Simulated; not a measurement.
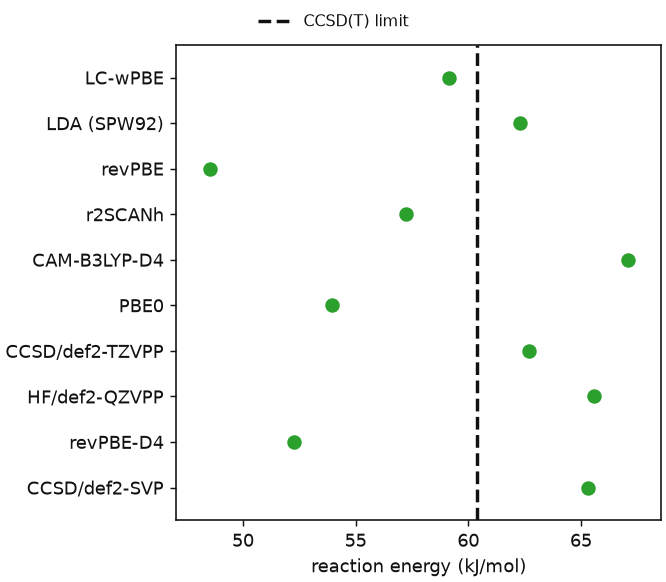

Electronic reaction energy of C₂H₆BClO (CCOBCl) + HCl (Cl) → BHCl₂ (ClBCl) + C₂H₆O (CCO) (SMILES in brackets) at several levels (functionals in def2-TZVPP unless a basis is named), isolated molecules at PBE0-D4 triple-zeta geometries, minima by their frequencies, no zero-point or thermal terms. The line is frozen-core CCSD(T) at the basis limit (MP2 extrapolated from triple and quadruple zeta, plus CCSD(T) less MP2 in a smaller set). No dispersion term is added to LC-wPBE, revPBE, r2SCANh and PBE0. The distance of CCSD/def2-TZVPP and CCSD/def2-SVP to the limit includes basis error.

### Which level comes closest to the line (CCSD(T) limit), and which misses most?

Closest LC-wPBE (59.2 kJ/mol), against 60.4 kJ/mol; farthest revPBE (48.5 kJ/mol).

### Give the values.

| level | kJ/mol | less CCSD(T) limit |
| --- | --- | --- |
| LC-wPBE | 59.2 | −1.2 |
| LDA (SPW92) | 62.3 | 1.9 |
| revPBE | 48.5 | −11.9 |
| r2SCANh | 57.2 | −3.2 |
| CAM-B3LYP-D4 | 67.1 | 6.7 |
| PBE0 | 54.0 | −6.4 |
| CCSD/def2-TZVPP | 62.7 | 2.3 |
| HF/def2-QZVPP | 65.6 | 5.2 |
| revPBE-D4 | 52.3 | −8.1 |
| CCSD/def2-SVP | 65.3 | 4.9 |
| CCSD(T) limit | 60.4 | 0.0 |

Note: one conformer of each flexible molecule.
